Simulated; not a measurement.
# Molecular dynamics of SiNH$_{7}$SO (part 1 of 5)

- system: SiNH$_{7}$SO
- method: RKS r2SCAN-D4/def2-SVP

It belongs to a series of runs on one base structure; here: dynamics from the highest image of the converged band. Figures and captions count atoms from 1; the log counts them from 0 in places.

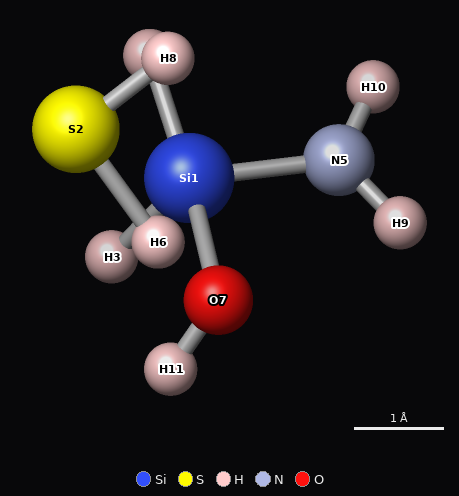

The structure as given in the input (ball-and-stick view, seen at a tilt; atoms are numbered from 1 in the order of the input). Bond lengths as drawn: H–N 1.01 Å, H–O 0.97 Å, H–S 1.35 to 1.59 Å, H–Si 1.50 Å, N–Si 1.71 Å and O–Si 1.88 Å.

### Input
```yaml
crystal:
  periodic: [false, false, false]
  atoms:
    - { symbol: Si, position_ang: [-0.676468, 0.162753, -0.156386] }
    - { symbol: S, position_ang: [0.088115, -1.253748, 2.00664] }
    - { symbol: H, position_ang: [-1.719614, -0.61656, -0.905117] }
    - { symbol: H, position_ang: [-1.482753, 0.942535, 0.839033] }
    - { symbol: "N", position_ang: [0.222247, 1.459309, -0.824227] }
    - { symbol: H, position_ang: [0.746565, -1.403371, 0.570274] }
    - { symbol: O, position_ang: [0.673877, -1.042414, -0.649151] }
    - { symbol: H, position_ang: [0.887064, -0.22085, 2.357327] }
    - { symbol: H, position_ang: [0.962656, 1.340775, -1.506309] }
    - { symbol: H, position_ang: [0.01269, 2.426487, -0.607851] }
    - { symbol: H, position_ang: [0.285622, -1.795016, -1.124233] }
basis:
  gaussian: { orbitals: def2-SVP }
hamiltonian:
  xc: r2scan
  dispersion: d4
md:
  timestep: 0.5
  n_steps: 200
  ensemble: nve
  temperature: 100.0
  initial_velocities: maxwell_boltzmann
  seed: 5872
```

Launch command:
```bash
dft run input.yaml --threads 2 --pin off --max-ram 3072MiB --backend cpu --events-out ev --progress --plain --runs-dir out
```

### Log
```
Engine: dft, x86_64-unknown-linux-gnu
Functional definition: r2SCAN
  parameter k0 = 0.174
  parameter k1 = 0.065
  parameter a1 = 4.9479
  exchange = r2scan_x(k0 = k0, k1 = k1, a1 = a1)
  correlation = r2scan_c
1122 factors; their error is unknown
mean field evaluation 1: about -22343.6700 eV, gradient 6.9e1 eV
mean field evaluation 2: about -22314.2443 eV, gradient 1.3e2 eV
mean field evaluation 4: about -22352.4854 eV, gradient 7.2e0 eV
mean field evaluation 8: about -22352.6398 eV, gradient 2.3e-1 eV
mean field evaluation 16: about -22352.5721 eV, gradient 1.4e-4 eV
mean field -22352.57207618 eV, -821.4418726820 hartree, gradient 2.7e-5 eV, S^2 0.000000; 0 other end points of the search recorded, 0 dependent functions left out
the calculation of the forces begins
reference -22352.57208596 eV, -821.4418730415 hartree; 26, 26 occupied and 73, 73 virtual orbitals, 1122 factors
md step     0: t =     0.00 fs  T =   100.0 K  F+E_penalty+E_count = -22352.62851360 eV  E_kin = 0.116334 eV  conserved = -22352.51217960 eV  (29 SCF iters)
these checks for a lower state are left out or cut short: starts, cluster_reference, orbital_swaps, neighbouring_geometries, increment
1122 factors; their error is unknown
mean field -22352.56950738 eV, -821.4417782806 hartree, gradient 1.6e-5 eV, S^2 0.000000; 0 other end points of the search recorded, 0 dependent functions left out
the calculation of the forces begins
reference -22352.56951716 eV, -821.4417786400 hartree; 26, 26 occupied and 73, 73 virtual orbitals, 1122 factors
md step     1: t =     0.50 fs  T =    97.8 K  F+E_penalty+E_count = -22352.62596281 eV  E_kin = 0.113821 eV  conserved = -22352.51214137 eV  (32 SCF iters)
[... from here on the SCF iterations and repeated set-up lines of each step are left out, up to the last step ...]
md step     2: t =     1.00 fs  T =    92.0 K  F+E_penalty+E_count = -22352.61900848 eV  E_kin = 0.106992 eV  conserved = -22352.51201670 eV  (31 SCF iters)
md step     3: t =     1.50 fs  T =    84.0 K  F+E_penalty+E_count = -22352.60962208 eV  E_kin = 0.097764 eV  conserved = -22352.51185761 eV  (32 SCF iters)
md step     4: t =     2.00 fs  T =    76.1 K  F+E_penalty+E_count = -22352.60028666 eV  E_kin = 0.088550 eV  conserved = -22352.51173697 eV  (32 SCF iters)
md step     5: t =     2.50 fs  T =    69.8 K  F+E_penalty+E_count = -22352.59288213 eV  E_kin = 0.081175 eV  conserved = -22352.51170690 eV  (32 SCF iters)
md step     6: t =     3.00 fs  T =    65.4 K  F+E_penalty+E_count = -22352.58789716 eV  E_kin = 0.076131 eV  conserved = -22352.51176590 eV  (31 SCF iters)
md step     7: t =     3.50 fs  T =    62.4 K  F+E_penalty+E_count = -22352.58444513 eV  E_kin = 0.072582 eV  conserved = -22352.51186343 eV  (32 SCF iters)
md step     8: t =     4.00 fs  T =    59.4 K  F+E_penalty+E_count = -22352.58102392 eV  E_kin = 0.069088 eV  conserved = -22352.51193566 eV  (31 SCF iters)
md step     9: t =     4.50 fs  T =    55.5 K  F+E_penalty+E_count = -22352.57649100 eV  E_kin = 0.064548 eV  conserved = -22352.51194331 eV  (32 SCF iters)
md step    10: t =     5.00 fs  T =    50.5 K  F+E_penalty+E_count = -22352.57068543 eV  E_kin = 0.058799 eV  conserved = -22352.51188615 eV  (32 SCF iters)
md step    11: t =     5.50 fs  T =    45.3 K  F+E_penalty+E_count = -22352.56445633 eV  E_kin = 0.052663 eV  conserved = -22352.51179378 eV  (32 SCF iters)
md step    12: t =     6.00 fs  T =    40.8 K  F+E_penalty+E_count = -22352.55921742 eV  E_kin = 0.047510 eV  conserved = -22352.51170705 eV  (32 SCF iters)
md step    13: t =     6.50 fs  T =    38.4 K  F+E_penalty+E_count = -22352.55631227 eV  E_kin = 0.044652 eV  conserved = -22352.51166063 eV  (32 SCF iters)
md step    14: t =     7.00 fs  T =    38.5 K  F+E_penalty+E_count = -22352.55646040 eV  E_kin = 0.044787 eV  conserved = -22352.51167343 eV  (32 SCF iters)
md step    15: t =     7.50 fs  T =    41.0 K  F+E_penalty+E_count = -22352.55945379 eV  E_kin = 0.047710 eV  conserved = -22352.51174401 eV  (31 SCF iters)
md step    16: t =     8.00 fs  T =    45.0 K  F+E_penalty+E_count = -22352.56418002 eV  E_kin = 0.052329 eV  conserved = -22352.51185088 eV  (32 SCF iters)
md step    17: t =     8.50 fs  T =    49.0 K  F+E_penalty+E_count = -22352.56896864 eV  E_kin = 0.057011 eV  conserved = -22352.51195773 eV  (32 SCF iters)
md step    18: t =     9.00 fs  T =    51.7 K  F+E_penalty+E_count = -22352.57217605 eV  E_kin = 0.060154 eV  conserved = -22352.51202161 eV  (31 SCF iters)
md step    19: t =     9.50 fs  T =    52.3 K  F+E_penalty+E_count = -22352.57284210 eV  E_kin = 0.060829 eV  conserved = -22352.51201284 eV  (32 SCF iters)
md step    20: t =    10.00 fs  T =    50.9 K  F+E_penalty+E_count = -22352.57114016 eV  E_kin = 0.059208 eV  conserved = -22352.51193202 eV  (31 SCF iters)
md step    21: t =    10.50 fs  T =    48.6 K  F+E_penalty+E_count = -22352.56834537 eV  E_kin = 0.056527 eV  conserved = -22352.51181875 eV  (31 SCF iters)
md step    22: t =    11.00 fs  T =    46.8 K  F+E_penalty+E_count = -22352.56620819 eV  E_kin = 0.054471 eV  conserved = -22352.51173735 eV  (32 SCF iters)
md step    23: t =    11.50 fs  T =    46.6 K  F+E_penalty+E_count = -22352.56597592 eV  E_kin = 0.054238 eV  conserved = -22352.51173825 eV  (31 SCF iters)
md step    24: t =    12.00 fs  T =    48.0 K  F+E_penalty+E_count = -22352.56762959 eV  E_kin = 0.055805 eV  conserved = -22352.51182444 eV  (31 SCF iters)
md step    25: t =    12.50 fs  T =    49.8 K  F+E_penalty+E_count = -22352.56984313 eV  E_kin = 0.057896 eV  conserved = -22352.51194743 eV  (32 SCF iters)
md step    26: t =    13.00 fs  T =    50.4 K  F+E_penalty+E_count = -22352.57071217 eV  E_kin = 0.058672 eV  conserved = -22352.51204019 eV  (30 SCF iters)
md step    27: t =    13.50 fs  T =    48.8 K  F+E_penalty+E_count = -22352.56877746 eV  E_kin = 0.056721 eV  conserved = -22352.51205682 eV  (31 SCF iters)
md step    28: t =    14.00 fs  T =    44.5 K  F+E_penalty+E_count = -22352.56374217 eV  E_kin = 0.051749 eV  conserved = -22352.51199288 eV  (32 SCF iters)
md step    29: t =    14.50 fs  T =    38.4 K  F+E_penalty+E_count = -22352.55656404 eV  E_kin = 0.044685 eV  conserved = -22352.51187899 eV  (32 SCF iters)
md step    30: t =    15.00 fs  T =    32.0 K  F+E_penalty+E_count = -22352.54899701 eV  E_kin = 0.037237 eV  conserved = -22352.51176033 eV  (32 SCF iters)
md step    31: t =    15.50 fs  T =    26.8 K  F+E_penalty+E_count = -22352.54288450 eV  E_kin = 0.031206 eV  conserved = -22352.51167894 eV  (33 SCF iters)
md step    32: t =    16.00 fs  T =    23.9 K  F+E_penalty+E_count = -22352.53950656 eV  E_kin = 0.027848 eV  conserved = -22352.51165822 eV  (33 SCF iters)
md step    33: t =    16.50 fs  T =    23.6 K  F+E_penalty+E_count = -22352.53919691 eV  E_kin = 0.027497 eV  conserved = -22352.51170017 eV  (32 SCF iters)
md step    34: t =    17.00 fs  T =    25.4 K  F+E_penalty+E_count = -22352.54130809 eV  E_kin = 0.029522 eV  conserved = -22352.51178561 eV  (32 SCF iters)
md step    35: t =    17.50 fs  T =    28.1 K  F+E_penalty+E_count = -22352.54451792 eV  E_kin = 0.032638 eV  conserved = -22352.51187943 eV  (32 SCF iters)
md step    36: t =    18.00 fs  T =    30.5 K  F+E_penalty+E_count = -22352.54738874 eV  E_kin = 0.035448 eV  conserved = -22352.51194083 eV  (32 SCF iters)
md step    37: t =    18.50 fs  T =    31.9 K  F+E_penalty+E_count = -22352.54900790 eV  E_kin = 0.037070 eV  conserved = -22352.51193821 eV  (31 SCF iters)
md step    38: t =    19.00 fs  T =    32.3 K  F+E_penalty+E_count = -22352.54946072 eV  E_kin = 0.037592 eV  conserved = -22352.51186844 eV  (30 SCF iters)
md step    39: t =    19.50 fs  T =    32.7 K  F+E_penalty+E_count = -22352.54985875 eV  E_kin = 0.038093 eV  conserved = -22352.51176570 eV  (31 SCF iters)
md step    40: t =    20.00 fs  T =    34.5 K  F+E_penalty+E_count = -22352.55179663 eV  E_kin = 0.040107 eV  conserved = -22352.51169006 eV  (32 SCF iters)
md step    41: t =    20.50 fs  T =    38.5 K  F+E_penalty+E_count = -22352.55643069 eV  E_kin = 0.044737 eV  conserved = -22352.51169360 eV  (32 SCF iters)
md step    42: t =    21.00 fs  T =    44.6 K  F+E_penalty+E_count = -22352.56369383 eV  E_kin = 0.051908 eV  conserved = -22352.51178540 eV  (32 SCF iters)
md step    43: t =    21.50 fs  T =    51.8 K  F+E_penalty+E_count = -22352.57216340 eV  E_kin = 0.060240 eV  conserved = -22352.51192355 eV  (32 SCF iters)
md step    44: t =    22.00 fs  T =    58.1 K  F+E_penalty+E_count = -22352.57969097 eV  E_kin = 0.067648 eV  conserved = -22352.51204310 eV  (32 SCF iters)
md step    45: t =    22.50 fs  T =    62.1 K  F+E_penalty+E_count = -22352.58439094 eV  E_kin = 0.072296 eV  conserved = -22352.51209521 eV  (32 SCF iters)
md step    46: t =    23.00 fs  T =    63.0 K  F+E_penalty+E_count = -22352.58540696 eV  E_kin = 0.073339 eV  conserved = -22352.51206779 eV  (32 SCF iters)
md step    47: t =    23.50 fs  T =    61.1 K  F+E_penalty+E_count = -22352.58311693 eV  E_kin = 0.071133 eV  conserved = -22352.51198359 eV  (31 SCF iters)
md step    48: t =    24.00 fs  T =    57.5 K  F+E_penalty+E_count = -22352.57880442 eV  E_kin = 0.066923 eV  conserved = -22352.51188157 eV  (31 SCF iters)
md step    49: t =    24.50 fs  T =    53.5 K  F+E_penalty+E_count = -22352.57406200 eV  E_kin = 0.062265 eV  conserved = -22352.51179712 eV  (31 SCF iters)
md step    50: t =    25.00 fs  T =    50.3 K  F+E_penalty+E_count = -22352.57021556 eV  E_kin = 0.058461 eV  conserved = -22352.51175427 eV  (32 SCF iters)
md step    51: t =    25.50 fs  T =    48.3 K  F+E_penalty+E_count = -22352.56794319 eV  E_kin = 0.056184 eV  conserved = -22352.51175935 eV  (31 SCF iters)
md step    52: t =    26.00 fs  T =    47.6 K  F+E_penalty+E_count = -22352.56717215 eV  E_kin = 0.055370 eV  conserved = -22352.51180178 eV  (31 SCF iters)
md step    53: t =    26.50 fs  T =    47.6 K  F+E_penalty+E_count = -22352.56724925 eV  E_kin = 0.055392 eV  conserved = -22352.51185709 eV  (32 SCF iters)
md step    54: t =    27.00 fs  T =    47.7 K  F+E_penalty+E_count = -22352.56733332 eV  E_kin = 0.055440 eV  conserved = -22352.51189327 eV  (32 SCF iters)
md step    55: t =    27.50 fs  T =    47.3 K  F+E_penalty+E_count = -22352.56689914 eV  E_kin = 0.055017 eV  conserved = -22352.51188227 eV  (32 SCF iters)
md step    56: t =    28.00 fs  T =    46.7 K  F+E_penalty+E_count = -22352.56616442 eV  E_kin = 0.054349 eV  conserved = -22352.51181562 eV  (32 SCF iters)
md step    57: t =    28.50 fs  T =    46.8 K  F+E_penalty+E_count = -22352.56619834 eV  E_kin = 0.054481 eV  conserved = -22352.51171695 eV  (30 SCF iters)
md step    58: t =    29.00 fs  T =    48.9 K  F+E_penalty+E_count = -22352.56853991 eV  E_kin = 0.056903 eV  conserved = -22352.51163699 eV  (32 SCF iters)
md step    59: t =    29.50 fs  T =    54.0 K  F+E_penalty+E_count = -22352.57441522 eV  E_kin = 0.062788 eV  conserved = -22352.51162707 eV  (32 SCF iters)
md step    60: t =    30.00 fs  T =    62.1 K  F+E_penalty+E_count = -22352.58396364 eV  E_kin = 0.072259 eV  conserved = -22352.51170443 eV  (32 SCF iters)
md step    61: t =    30.50 fs  T =    72.3 K  F+E_penalty+E_count = -22352.59598481 eV  E_kin = 0.084147 eV  conserved = -22352.51183745 eV  (31 SCF iters)
md step    62: t =    31.00 fs  T =    82.9 K  F+E_penalty+E_count = -22352.60841722 eV  E_kin = 0.096451 eV  conserved = -22352.51196620 eV  (31 SCF iters)
md step    63: t =    31.50 fs  T =    92.2 K  F+E_penalty+E_count = -22352.61925609 eV  E_kin = 0.107218 eV  conserved = -22352.51203809 eV  (31 SCF iters)
md step    64: t =    32.00 fs  T =    99.1 K  F+E_penalty+E_count = -22352.62736140 eV  E_kin = 0.115325 eV  conserved = -22352.51203617 eV  (32 SCF iters)
md step    65: t =    32.50 fs  T =   103.8 K  F+E_penalty+E_count = -22352.63274476 eV  E_kin = 0.120767 eV  conserved = -22352.51197814 eV  (31 SCF iters)
md step    66: t =    33.00 fs  T =   106.9 K  F+E_penalty+E_count = -22352.63631082 eV  E_kin = 0.124410 eV  conserved = -22352.51190121 eV  (32 SCF iters)
md step    67: t =    33.50 fs  T =   109.6 K  F+E_penalty+E_count = -22352.63929136 eV  E_kin = 0.127450 eV  conserved = -22352.51184169 eV  (32 SCF iters)
md step    68: t =    34.00 fs  T =   112.5 K  F+E_penalty+E_count = -22352.64267512 eV  E_kin = 0.130853 eV  conserved = -22352.51182208 eV  (31 SCF iters)
md step    69: t =    34.50 fs  T =   116.0 K  F+E_penalty+E_count = -22352.64683985 eV  E_kin = 0.134993 eV  conserved = -22352.51184721 eV  (31 SCF iters)
md step    70: t =    35.00 fs  T =   120.0 K  F+E_penalty+E_count = -22352.65146714 eV  E_kin = 0.139562 eV  conserved = -22352.51190489 eV  (31 SCF iters)
md step    71: t =    35.50 fs  T =   123.6 K  F+E_penalty+E_count = -22352.65573279 eV  E_kin = 0.143764 eV  conserved = -22352.51196899 eV  (31 SCF iters)
md step    72: t =    36.00 fs  T =   126.1 K  F+E_penalty+E_count = -22352.65871490 eV  E_kin = 0.146707 eV  conserved = -22352.51200745 eV  (31 SCF iters)
md step    73: t =    36.50 fs  T =   127.1 K  F+E_penalty+E_count = -22352.65990118 eV  E_kin = 0.147909 eV  conserved = -22352.51199183 eV  (32 SCF iters)
md step    74: t =    37.00 fs  T =   127.0 K  F+E_penalty+E_count = -22352.65961787 eV  E_kin = 0.147704 eV  conserved = -22352.51191343 eV  (32 SCF iters)
md step    75: t =    37.50 fs  T =   126.7 K  F+E_penalty+E_count = -22352.65914353 eV  E_kin = 0.147348 eV  conserved = -22352.51179534 eV  (31 SCF iters)
md step    76: t =    38.00 fs  T =   127.8 K  F+E_penalty+E_count = -22352.66033853 eV  E_kin = 0.148649 eV  conserved = -22352.51168940 eV  (31 SCF iters)
md step    77: t =    38.50 fs  T =   131.7 K  F+E_penalty+E_count = -22352.66485406 eV  E_kin = 0.153205 eV  conserved = -22352.51164914 eV  (29 SCF iters)
md step    78: t =    39.00 fs  T =   138.9 K  F+E_penalty+E_count = -22352.67330983 eV  E_kin = 0.161610 eV  conserved = -22352.51169997 eV  (32 SCF iters)
md step    79: t =    39.50 fs  T =   148.8 K  F+E_penalty+E_count = -22352.68492788 eV  E_kin = 0.173110 eV  conserved = -22352.51181769 eV  (31 SCF iters)
md step    80: t =    40.00 fs  T =   159.8 K  F+E_penalty+E_count = -22352.69788572 eV  E_kin = 0.185938 eV  conserved = -22352.51194779 eV  (32 SCF iters)
md step    81: t =    40.50 fs  T =   170.3 K  F+E_penalty+E_count = -22352.71014665 eV  E_kin = 0.198109 eV  conserved = -22352.51203739 eV  (32 SCF iters)
md step    82: t =    41.00 fs  T =   179.0 K  F+E_penalty+E_count = -22352.72026710 eV  E_kin = 0.208203 eV  conserved = -22352.51206421 eV  (32 SCF iters)
md step    83: t =    41.50 fs  T =   185.4 K  F+E_penalty+E_count = -22352.72777335 eV  E_kin = 0.215738 eV  conserved = -22352.51203571 eV  (32 SCF iters)
md step    84: t =    42.00 fs  T =   190.0 K  F+E_penalty+E_count = -22352.73306552 eV  E_kin = 0.221089 eV  conserved = -22352.51197641 eV  (32 SCF iters)
md step    85: t =    42.50 fs  T =   193.5 K  F+E_penalty+E_count = -22352.73704603 eV  E_kin = 0.225134 eV  conserved = -22352.51191222 eV  (32 SCF iters)
md step    86: t =    43.00 fs  T =   196.7 K  F+E_penalty+E_count = -22352.74071417 eV  E_kin = 0.228853 eV  conserved = -22352.51186150 eV  (32 SCF iters)
md step    87: t =    43.50 fs  T =   200.3 K  F+E_penalty+E_count = -22352.74486758 eV  E_kin = 0.233034 eV  conserved = -22352.51183372 eV  (32 SCF iters)
md step    88: t =    44.00 fs  T =   204.7 K  F+E_penalty+E_count = -22352.74994565 eV  E_kin = 0.238115 eV  conserved = -22352.51183016 eV  (31 SCF iters)
md step    89: t =    44.50 fs  T =   209.9 K  F+E_penalty+E_count = -22352.75600947 eV  E_kin = 0.244165 eV  conserved = -22352.51184424 eV  (32 SCF iters)
md step    90: t =    45.00 fs  T =   215.7 K  F+E_penalty+E_count = -22352.76285072 eV  E_kin = 0.250988 eV  conserved = -22352.51186239 eV  (31 SCF iters)
md step    91: t =    45.50 fs  T =   222.1 K  F+E_penalty+E_count = -22352.77020896 eV  E_kin = 0.258340 eV  conserved = -22352.51186851 eV  (31 SCF iters)
md step    92: t =    46.00 fs  T =   228.8 K  F+E_penalty+E_count = -22352.77802072 eV  E_kin = 0.266168 eV  conserved = -22352.51185257 eV  (31 SCF iters)
md step    93: t =    46.50 fs  T =   236.2 K  F+E_penalty+E_count = -22352.78655976 eV  E_kin = 0.274738 eV  conserved = -22352.51182213 eV  (31 SCF iters)
md step    94: t =    47.00 fs  T =   244.6 K  F+E_penalty+E_count = -22352.79631493 eV  E_kin = 0.284513 eV  conserved = -22352.51180230 eV  (30 SCF iters)
md step    95: t =    47.50 fs  T =   254.2 K  F+E_penalty+E_count = -22352.80759824 eV  E_kin = 0.295773 eV  conserved = -22352.51182531 eV  (30 SCF iters)
md step    96: t =    48.00 fs  T =   264.9 K  F+E_penalty+E_count = -22352.82008167 eV  E_kin = 0.308179 eV  conserved = -22352.51190290 eV  (29 SCF iters)
md step    97: t =    48.50 fs  T =   275.6 K  F+E_penalty+E_count = -22352.83262519 eV  E_kin = 0.320611 eV  conserved = -22352.51201406 eV  (30 SCF iters)
md step    98: t =    49.00 fs  T =   285.0 K  F+E_penalty+E_count = -22352.84360577 eV  E_kin = 0.331495 eV  conserved = -22352.51211037 eV  (31 SCF iters)
md step    99: t =    49.50 fs  T =   291.8 K  F+E_penalty+E_count = -22352.85164503 eV  E_kin = 0.339502 eV  conserved = -22352.51214351 eV  (31 SCF iters)
md step   100: t =    50.00 fs  T =   295.9 K  F+E_penalty+E_count = -22352.85633630 eV  E_kin = 0.344245 eV  conserved = -22352.51209085 eV  (30 SCF iters)
md step   101: t =    50.50 fs  T =   297.9 K  F+E_penalty+E_count = -22352.85857970 eV  E_kin = 0.346614 eV  conserved = -22352.51196557 eV  (31 SCF iters)
md step   102: t =    51.00 fs  T =   299.6 K  F+E_penalty+E_count = -22352.86038154 eV  E_kin = 0.348574 eV  conserved = -22352.51180787 eV  (31 SCF iters)
md step   103: t =    51.50 fs  T =   303.1 K  F+E_penalty+E_count = -22352.86422331 eV  E_kin = 0.352550 eV  conserved = -22352.51167300 eV  (30 SCF iters)
md step   104: t =    52.00 fs  T =   310.0 K  F+E_penalty+E_count = -22352.87220896 eV  E_kin = 0.360598 eV  conserved = -22352.51161143 eV  (30 SCF iters)
md step   105: t =    52.50 fs  T =   321.2 K  F+E_penalty+E_count = -22352.88529412 eV  E_kin = 0.373645 eV  conserved = -22352.51164908 eV  (29 SCF iters)
md step   106: t =    53.00 fs  T =   336.2 K  F+E_penalty+E_count = -22352.90289107 eV  E_kin = 0.391114 eV  conserved = -22352.51177752 eV  (30 SCF iters)
md step   107: t =    53.50 fs  T =   353.3 K  F+E_penalty+E_count = -22352.92300180 eV  E_kin = 0.411045 eV  conserved = -22352.51195678 eV  (31 SCF iters)
md step   108: t =    54.00 fs  T =   370.2 K  F+E_penalty+E_count = -22352.94283587 eV  E_kin = 0.430706 eV  conserved = -22352.51213037 eV  (31 SCF iters)
md step   109: t =    54.50 fs  T =   384.6 K  F+E_penalty+E_count = -22352.95968976 eV  E_kin = 0.447446 eV  conserved = -22352.51224350 eV  (31 SCF iters)
md step   110: t =    55.00 fs  T =   395.0 K  F+E_penalty+E_count = -22352.97178841 eV  E_kin = 0.459525 eV  conserved = -22352.51226318 eV  (31 SCF iters)
md step   111: t =    55.50 fs  T =   401.1 K  F+E_penalty+E_count = -22352.97880414 eV  E_kin = 0.466616 eV  conserved = -22352.51218814 eV  (31 SCF iters)
md step   112: t =    56.00 fs  T =   403.9 K  F+E_penalty+E_count = -22352.98188627 eV  E_kin = 0.469838 eV  conserved = -22352.51204831 eV  (30 SCF iters)
md step   113: t =    56.50 fs  T =   405.1 K  F+E_penalty+E_count = -22352.98320101 eV  E_kin = 0.471309 eV  conserved = -22352.51189250 eV  (31 SCF iters)
md step   114: t =    57.00 fs  T =   406.9 K  F+E_penalty+E_count = -22352.98518067 eV  E_kin = 0.473414 eV  conserved = -22352.51176644 eV  (31 SCF iters)
```

Cost: the r2SCAN-D4/def2-SVP dynamics run behind this (11 atoms in its input) needed 6.9 min on 2 threads of Intel Xeon Platinum 8488C (Sapphire Rapids), with a peak memory of 0.18 GiB. The host was shared, so the time is rough. The program was a development build.
